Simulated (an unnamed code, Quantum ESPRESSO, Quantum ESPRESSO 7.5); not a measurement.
**Evanescent states of MgSe, rock salt type, lattice constant set to 5.182 Å**

Wanted: the complex band structure of MgSe, rock salt type, lattice constant set to 5.182 Å, as for a tunnel barrier.

Method: plane-wave DFT, PBEsol, GBRV ultrasoft pseudopotentials (cross-check by the unnamed code with PAW datasets), in Quantum ESPRESSO 7.5.

The structure was built from a prototype and need not be the compound's stable phase.

## 1. The starting structure

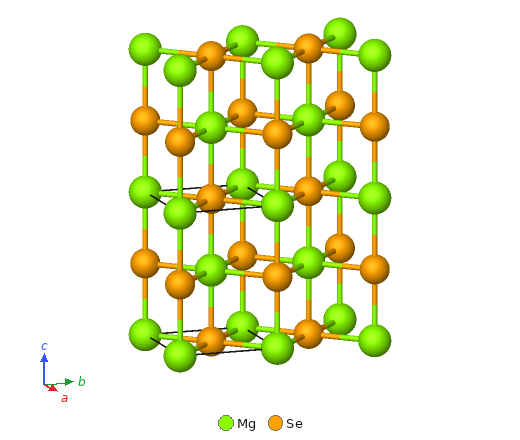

The starting structure, seen from the side, with the c axis up (magnesium green, selenium orange). 1×2×2 cells are drawn. Some periodic images of atoms are drawn too.

## 2. Ground state

pwcond needs a cell whose third axis lies along the current and stands perpendicular to the other two.

scf.in

```
&control
  prefix = 'scf'
  outdir = './out'
  pseudo_dir = './pseudo'
  calculation = 'scf'
  tprnfor = .true.
/
&system
  ibrav = 0
  nat = 4
  ntyp = 2
  ecutwfc = 40
  ecutrho = 200
  occupations = 'fixed'
  nbnd = 20
/
&electrons
  conv_thr = 1e-09
  mixing_beta = 0.6
  electron_maxstep = 120
/
ATOMIC_SPECIES
  Mg  24.3050  mg_pbesol_v1.4.uspp.F.UPF
  Se  78.9710  se_pbesol_v1.uspp.F.UPF
CELL_PARAMETERS angstrom
  3.66422734010869 0.00000000000000 0.00000000000000
  0.00000000000000 3.66422734010869 0.00000000000000
  0.00000000000000 0.00000000000000 5.18200000000000
ATOMIC_POSITIONS crystal
  Mg  0.000000000000 0.000000000000 0.000000000000
  Se  0.500000000000 0.500000000000 0.000000000000
  Mg  0.500000000000 0.500000000000 0.500000000000
  Se  0.000000000000 0.000000000000 0.500000000000
K_POINTS automatic
  6 6 6 0 0 0
```

Launch:

```sh
$ OMP_NUM_THREADS=1 mpirun -n 2 pw.x -nk 2 -in scf.in > scf.out
```

The log of the run:

```text
Program PWSCF v.7.5 starts
[citation notice left out]

     Parallel version (MPI & OpenMP), running on       2 processor cores
     Number of MPI processes:                 2
     Threads/MPI process:                     1

     MPI processes distributed on     1 nodes
[...]
Current dimensions of program PWSCF are:
     Max number of different atomic species (ntypx) = 10
     Max number of k-points (npk) =  40000
     Max angular momentum in pseudopotentials (lmaxx) =  4
     Found identity + ( -0.5000 -0.5000 -0.5000) symmetry
     This is a supercell, fractional translations are disabled
     Message from routine setup:
     using ibrav=0 with symmetry is DISCOURAGED, use correct ibrav instead

     K-points division:     npool     =       2
     Subspace diagonalization in iterative solution of the eigenvalue problem:
     a serial algorithm will be used

     G-vector sticks info
     --------------------
     sticks:   dense  smooth     PW     G-vecs:    dense   smooth      PW
     Sum         761     609    185                22365    15983    2773

     Using Slab Decomposition

     bravais-lattice index     =            0
     lattice parameter (alat)  =       6.9244  a.u.
     unit-cell volume          =     469.5251 (a.u.)^3
     number of atoms/cell      =            4
     number of atomic types    =            2
     number of electrons       =        32.00
     number of Kohn-Sham states=           20
     kinetic-energy cutoff     =      40.0000  Ry
     charge density cutoff     =     200.0000  Ry
     scf convergence threshold =      1.0E-09
     mixing beta               =       0.6000
     number of iterations used =            8  plain     mixing
     Exchange-correlation= SLA  PW   PSX  PSC
                           (   1   4  10   8   0   0   0)

     celldm(1)=   6.924386  celldm(2)=   0.000000  celldm(3)=   0.000000
     celldm(4)=   0.000000  celldm(5)=   0.000000  celldm(6)=   0.000000

     crystal axes: (cart. coord. in units of alat)
               a(1) = (   1.000000   0.000000   0.000000 )
               a(2) = (   0.000000   1.000000   0.000000 )
               a(3) = (   0.000000   0.000000   1.414214 )

     reciprocal axes: (cart. coord. in units 2 pi/alat)
               b(1) = (  1.000000  0.000000  0.000000 )
               b(2) = (  0.000000  1.000000  0.000000 )
               b(3) = (  0.000000  0.000000  0.707107 )

     PseudoPot. # 1 for Mg read from file:
     ./pseudo/mg_pbesol_v1.4.uspp.F.UPF
     Pseudo is Ultrasoft, Zval = 10.0
     Generated by new atomic code, or converted to UPF format
     Using radial grid of  821 points,  7 beta functions with:
                l(1) =   0
                l(2) =   0
                l(3) =   0
                l(4) =   1
                l(5) =   1
                l(6) =   2
                l(7) =   2
     Q(r) pseudized with  8 coefficients,  rinner =    1.200   1.200   1.200
                                                       1.200   1.200

     PseudoPot. # 2 for Se read from file:
     ./pseudo/se_pbesol_v1.uspp.F.UPF
     Pseudo is Ultrasoft + core correction, Zval =  6.0
     Generated by new atomic code, or converted to UPF format
     Using radial grid of  877 points,  6 beta functions with:
                l(1) =   0
                l(2) =   0
                l(3) =   1
                l(4) =   1
                l(5) =   2
                l(6) =   2
     Q(r) pseudized with  8 coefficients,  rinner =    1.300   1.300   1.300
                                                       1.300   1.300

     atomic species   valence    mass     pseudopotential
     Mg               10.00    24.30500     Mg( 1.00)
     Se                6.00    78.97100     Se( 1.00)

     16 Sym. Ops., with inversion, found

   Cartesian axes

     site n.     atom                  positions (alat units)
         1        Mg     tau(   1) = (   0.0000000   0.0000000   0.0000000  )
         2        Se     tau(   2) = (   0.5000000   0.5000000   0.0000000  )
         3        Mg     tau(   3) = (   0.5000000   0.5000000   0.7071068  )
         4        Se     tau(   4) = (   0.0000000   0.0000000   0.7071068  )

     number of k points=    40
                       cart. coord. in units 2pi/alat
        k(    1) = (   0.0000000   0.0000000   0.0000000), wk =   0.0092593
        k(    2) = (   0.0000000   0.0000000   0.1178511), wk =   0.0185185
        k(    3) = (   0.0000000   0.0000000   0.2357023), wk =   0.0185185
        k(    4) = (   0.0000000   0.0000000  -0.3535534), wk =   0.0092593
        k(    5) = (   0.0000000   0.1666667   0.0000000), wk =   0.0370370
        k(    6) = (   0.0000000   0.1666667   0.1178511), wk =   0.0740741
        k(    7) = (   0.0000000   0.1666667   0.2357023), wk =   0.0740741
        k(    8) = (   0.0000000   0.1666667  -0.3535534), wk =   0.0370370
        k(    9) = (   0.0000000   0.3333333   0.0000000), wk =   0.0370370
        k(   10) = (   0.0000000   0.3333333   0.1178511), wk =   0.0740741
[...]
k(   40) = (  -0.5000000  -0.5000000  -0.3535534), wk =   0.0092593

     Dense  grid:    22365 G-vectors     FFT dimensions: (  32,  32,  45)

     Smooth grid:    15983 G-vectors     FFT dimensions: (  27,  27,  40)

     Estimated max dynamical RAM per process >      67.09 MB

     Estimated total dynamical RAM >     128.71 MB

     Initial potential from superposition of free atoms

     starting charge      31.3994, renormalised to      32.0000
     Starting wfcs are   18 randomized atomic wfcs +    2 random wfcs

     total cpu time spent up to now is        2.0 secs

     per-process dynamical memory:    35.5 Mb

     Self-consistent Calculation

     iteration #  1     ecut=    40.00 Ry     beta= 0.60
     Davidson diagonalization with overlap
     ethr =  1.00E-02,  avg # of iterations =  5.7

     Threshold (ethr) on eigenvalues was too large:
     Diagonalizing with lowered threshold

     Davidson diagonalization with overlap
     ethr =  8.12E-04,  avg # of iterations =  1.0

     total cpu time spent up to now is        5.1 secs

     total energy              =    -337.12723223 Ry
     estimated scf accuracy    <       0.25750861 Ry

     iteration #  2     ecut=    40.00 Ry     beta= 0.60
[...]
total energy              =    -337.18069072 Ry
     estimated scf accuracy    <       0.00956748 Ry

     iteration #  3     ecut=    40.00 Ry     beta= 0.60
[...]
total energy              =    -337.18112264 Ry
     estimated scf accuracy    <       0.00101834 Ry

     iteration #  4     ecut=    40.00 Ry     beta= 0.60
[...]
total energy              =    -337.18117548 Ry
     estimated scf accuracy    <       0.00001797 Ry

     iteration #  5     ecut=    40.00 Ry     beta= 0.60
[...]
total energy              =    -337.18119180 Ry
     estimated scf accuracy    <       0.00000079 Ry

     iteration #  6     ecut=    40.00 Ry     beta= 0.60
[...]
total energy              =    -337.18119204 Ry
     estimated scf accuracy    <       0.00000005 Ry

     iteration #  7     ecut=    40.00 Ry     beta= 0.60
[...]
total energy              =    -337.18119205 Ry
     estimated scf accuracy    <          1.8E-09 Ry

     iteration #  8     ecut=    40.00 Ry     beta= 0.60
[...]
End of self-consistent calculation

          k = 0.0000 0.0000 0.0000 (  1963 PWs)   bands (ev):

   -66.7898 -66.7892 -33.7618 -33.7577 -33.7577 -33.7548 -33.7548 -33.7548
    -5.9143  -3.9294   2.8098   5.8037   5.8037   8.0149   8.0153   8.0153
    10.0084  11.3480  11.6369  15.2588

          k = 0.0000 0.0000 0.1179 (  1976 PWs)   bands (ev):

   -66.7898 -66.7893 -33.7613 -33.7575 -33.7575 -33.7552 -33.7550 -33.7550
    -5.8110  -4.1093   3.0841   5.9091   5.9091   7.3440   7.7919   7.7919
    10.3097  11.4930  12.3900  14.6443

          k = 0.0000 0.0000 0.2357 (  2012 PWs)   bands (ev):

   -66.7897 -66.7893 -33.7600 -33.7570 -33.7570 -33.7565 -33.7555 -33.7555
    -5.5140  -4.5497   3.8213   6.1015   6.2166   6.2166   7.2707   7.2707
    11.1799  11.9253  13.4658  13.5822

          k = 0.0000 0.0000-0.3536 (  1996 PWs)   bands (ev):

   -66.7896 -66.7894 -33.7584 -33.7581 -33.7563 -33.7563 -33.7562 -33.7562
    -5.0656  -5.0655   4.8691   4.8692   6.6947   6.6947   6.6948   6.6948
    12.4909  12.4910  12.6333  12.6333

          k = 0.0000 0.1667 0.0000 (  1986 PWs)   bands (ev):

   -66.7897 -66.7892 -33.7612 -33.7586 -33.7574 -33.7560 -33.7552 -33.7548
    -5.7102  -3.9117   3.0624   4.6902   5.9861   6.6027   7.5464   7.9662
    10.6884  12.7486  12.8302  14.7511

          k = 0.0000 0.1667 0.1179 (  1993 PWs)   bands (ev):

   -66.7897 -66.7893 -33.7611 -33.7581 -33.7572 -33.7568 -33.7550 -33.7550
    -5.6121  -4.0639   3.1584   4.9838   5.9432   6.0849   7.7791   7.7794
    10.9394  12.6557  12.9649  15.3761

[...]
highest occupied, lowest unoccupied level (ev):     8.0153   10.0084

!    total energy              =    -337.18119205 Ry
     estimated scf accuracy    <          3.1E-10 Ry

     The total energy is the sum of the following terms:
     one-electron contribution =    -191.73510199 Ry
     hartree contribution      =     101.24753783 Ry
     xc contribution           =     -92.63603141 Ry
     ewald contribution        =    -154.05759647 Ry

     convergence has been achieved in   8 iterations

     Forces acting on atoms (cartesian axes, Ry/au):

     atom    1 type  1   force =     0.00000000    0.00000000    0.00000000
     atom    2 type  2   force =     0.00000000    0.00000000    0.00000000
     atom    3 type  1   force =     0.00000000    0.00000000    0.00000000
     atom    4 type  2   force =     0.00000000    0.00000000    0.00000000

     Total force =     0.000000     Total SCF correction =     0.000000

[...]
=------------------------------------------------------------------------------=
   JOB DONE.
=------------------------------------------------------------------------------=
```

It took 19 s on 2 MPI ranks of AMD EPYC 7R43, shared host; peak memory 0.22 GiB; 37 s of CPU time.

Read from the output:

- free energy: -4587.5838 eV
- valence top, on the run's zero: 8.015 eV
- conduction bottom, on the run's zero: 10.01 eV
- gap by band count: 1.993 eV

The run needed 8 iterations to bring the estimated error under 1e-09 Ry.

[end of part 1 of 3]

[Logs are printed without paths, hosts, clocks, repeated set-up lines and the standing remarks that a program may print on its own settings, such as how far it seeks lower states.]

[Hosts, paths, dates, database ids (printed as entryN), source tags and the programs' standing remarks are cut or masked in the printed files.]

[Maps of the electrostatic potential energy from the unnamed code leave out the sawtooth potential of an applied field or a dipole correction, so their vacuum need not be flat; planar profiles and work functions include it.]
